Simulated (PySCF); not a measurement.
# What a change does: NMR shielding calculation on C$_{4}$H$_{7}$NSi

System: C$_{4}$H$_{7}$NSi.
Method of run 1: GIAO PBE0/6-31G NMR shielding, non-relativistic, gas phase (PySCF 2.14.0).

The geometry comes from this level: PBE0-D3(BJ)/def2-SVP. Text and figures count atoms from 1; the logs count them from 0 in places.

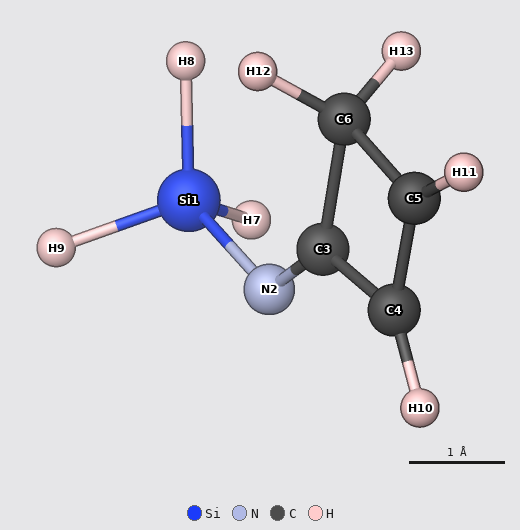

Fig. 1: The structure (ball-and-stick view, seen at a tilt; atoms are numbered from 1 in the order of the input).

Input, run 1:
```
{"job": {"kind": "nmr", "xc": "PBE0", "basis": "6-31G", "pop": true}, "charge": 0, "multiplicity": 1}
Si     2.191510     0.406281    -0.263812
N      0.823798    -0.561303    -0.748604
C     -0.372693    -0.427965    -0.377229
C     -1.628377    -1.145942    -0.677790
C     -2.342753    -0.341890     0.139747
C     -1.168833     0.515957     0.568598
H      3.199810    -0.490601     0.373090
H      1.853145     1.507790     0.701117
H      2.793618     1.014346    -1.486084
H     -1.869079    -1.997196    -1.317142
H     -3.400291    -0.307804     0.411135
H     -1.197146     1.574339     0.259109
H     -0.884317     0.464060     1.633016
```

The first line tells a small driver script what to run in PySCF; the rest is the geometry in Å.

Launched with:
```bash
OMP_NUM_THREADS=1 python <driver script> task.json out
```

Hardware: 1 CPU thread, shared host.

Output (run 1):
```
coarse grid: 11376 points
cycle   1  E = -500.3251955896  dE =  8.188e-01  |g| = 4.256e-01  |ddm| = 3.583e+00
cycle   2  E = -500.2299451422  dE =  9.525e-02  |g| = 7.703e-01  |ddm| = 1.494e+00
cycle   3  E = -500.3700465046  dE = -1.401e-01  |g| = 1.153e-01  |ddm| = 1.001e+00
cycle   4  E = -500.3736419192  dE = -3.595e-03  |g| = 2.688e-02  |ddm| = 1.776e-01
cycle   5  E = -500.3738240928  dE = -1.822e-04  |g| = 9.566e-03  |ddm| = 4.563e-02
cycle   6  E = -500.3738480068  dE = -2.391e-05  |g| = 2.045e-03  |ddm| = 1.296e-02
cycle   7  E = -500.3738491660  dE = -1.159e-06  |g| = 4.302e-04  |ddm| = 2.898e-03
final grid: 105360 points
cycle   8  E = -500.3152168915  dE = -1.360e-05  |g| = 5.241e-03  |ddm| = 2.053e-02
cycle   9  E = -500.3152162190  dE =  6.725e-07  |g| = 5.576e-03  |ddm| = 1.472e-02
cycle  10  E = -500.3152247199  dE = -8.501e-06  |g| = 7.494e-04  |ddm| = 8.177e-03
cycle  11  E = -500.3152248504  dE = -1.305e-07  |g| = 1.962e-04  |ddm| = 1.055e-03
cycle  12  E = -500.3152248594  dE = -9.014e-09  |g| = 5.058e-05  |ddm| = 2.596e-04
cycle  13  E = -500.3152248601  dE = -6.642e-10  |g| = 1.424e-05  |ddm| = 7.519e-05
converged SCF energy = -500.3152248601

GIAO shielding tensors (ppm)
atom      isotropic    diamagn.    paramagn.     s11        s22        s33       span
  0 Si     478.862     881.575    -402.713    443.802    458.771    534.013     90.210
  1 N      -39.917     329.087    -369.004   -373.623    -23.202    277.074    650.698
  2 C       33.905     251.093    -217.188    -50.662     32.666    119.712    170.374
  3 C       58.269     259.313    -201.044    -31.126     66.125    139.808    170.935
  4 C       46.541     267.070    -220.529    -73.012     40.122    172.513    245.525
  5 C      154.767     254.400     -99.633    136.169    155.852    172.281     36.112
  6 H       27.607      29.312      -1.705     24.365     25.941     32.516      8.151
  7 H       27.779      29.804      -2.025     24.031     26.980     32.327      8.296
  8 H       27.605      29.288      -1.683     24.362     25.944     32.511      8.149
  9 H       25.812      29.022      -3.210     24.475     25.699     27.262      2.787
 10 H       24.867      28.922      -4.056     21.984     25.970     26.646      4.661
 11 H       29.222      31.611      -2.389     25.943     28.856     32.866      6.923
 12 H       29.230      31.636      -2.406     25.917     28.890     32.884      6.967
```

For run 2 the input was changed thus:
```diff
-"basis": "6-31G"
+"basis": "STO-3G"
```

How does run 2 compare with run 1?

The total energy of run 2 is 3650.4 kcal/mol higher, which measures the change of settings and not a stability. The HOMO goes from −6.57 to −3.91 eV. The LUMO goes from −1.02 to 1.95 eV. The dipole moment goes from 2.46 to 1.44 D. Of all shieldings, the largest change is that of Si1, by +97.4 ppm. The number of SCF iterations is the same. The basis functions go from 72 to 41.

Output (run 2):
```
coarse grid: 11376 points
cycle   1  E = -494.4287669634  dE =  7.610e-01  |g| = 5.281e-01  |ddm| = 4.762e+00
cycle   2  E = -494.1909219232  dE =  2.378e-01  |g| = 1.070e+00  |ddm| = 1.912e+00
cycle   3  E = -494.5238516322  dE = -3.329e-01  |g| = 6.908e-02  |ddm| = 1.273e+00
cycle   4  E = -494.5250723512  dE = -1.221e-03  |g| = 3.966e-02  |ddm| = 1.400e-01
cycle   5  E = -494.5254599854  dE = -3.876e-04  |g| = 1.806e-02  |ddm| = 6.121e-02
cycle   6  E = -494.5255587739  dE = -9.879e-05  |g| = 1.712e-03  |ddm| = 2.238e-02
cycle   7  E = -494.5255595634  dE = -7.895e-07  |g| = 5.493e-04  |ddm| = 2.346e-03
final grid: 105360 points
cycle   8  E = -494.4979297712  dE = -6.889e-06  |g| = 2.316e-03  |ddm| = 1.142e-02
cycle   9  E = -494.4979308378  dE = -1.067e-06  |g| = 1.702e-03  |ddm| = 6.493e-03
cycle  10  E = -494.4979317454  dE = -9.077e-07  |g| = 4.901e-04  |ddm| = 2.709e-03
cycle  11  E = -494.4979318157  dE = -7.022e-08  |g| = 7.227e-05  |ddm| = 6.324e-04
cycle  12  E = -494.4979318169  dE = -1.280e-09  |g| = 2.501e-05  |ddm| = 1.062e-04
cycle  13  E = -494.4979318171  dE = -1.401e-10  |g| = 1.493e-05  |ddm| = 4.779e-05
converged SCF energy = -494.4979318171

GIAO shielding tensors (ppm)
atom      isotropic    diamagn.    paramagn.     s11        s22        s33       span
  0 Si     576.275     868.557    -292.282    536.393    564.242    628.191     91.798
  1 N       41.341     316.165    -274.824   -339.647     86.342    377.329    716.975
  2 C      110.839     255.785    -144.946     33.447    133.560    165.510    132.063
  3 C      109.655     261.570    -151.915     32.665    111.738    184.562    151.897
  4 C      103.392     260.972    -157.580      3.198    109.191    197.787    194.589
  5 C      190.244     251.437     -61.193    170.982    187.903    211.848     40.865
  6 H       29.770      30.456      -0.685     26.283     27.547     35.482      9.198
  7 H       29.974      32.419      -2.445     26.157     28.621     35.145      8.987
  8 H       29.770      30.309      -0.538     26.282     27.551     35.478      9.196
  9 H       26.110      30.511      -4.402     24.781     25.095     28.453      3.672
 10 H       25.993      29.833      -3.841     23.886     26.536     27.556      3.670
 11 H       30.108      32.627      -2.519     26.627     28.403     35.294      8.667
 12 H       30.114      32.820      -2.706     26.607     28.434     35.300      8.693
```

The two runs side by side:

| quantity | run 1 | run 2 |
| --- | --- | --- |
| outcome | converged | converged |
| total energy (hartree) | −500.315225 | −494.497932 |
| HOMO (eV) | −6.57 | −3.91 |
| LUMO (eV) | −1.02 | 1.95 |
| dipole moment (D) | 2.46 | 1.44 |
| shielding of Si1 (ppm) | 478.9 | 576.3 |
| shielding of N2 (ppm) | −39.9 | 41.3 |
| shielding of C3 (ppm) | 33.9 | 110.8 |
| shielding of C4 (ppm) | 58.3 | 109.7 |
| shielding of C5 (ppm) | 46.5 | 103.4 |
| shielding of C6 (ppm) | 154.8 | 190.2 |
| shielding of H8 (ppm) | 27.8 | 30.0 |
| SCF iterations | 13 | 13 |
| basis functions | 72 | 41 |
| wall time (shared host) | 6.1 s | 3.2 s |

Hardware used for the timed runs behind this: one thread of Arm Neoverse V1. The machines were shared with other jobs.
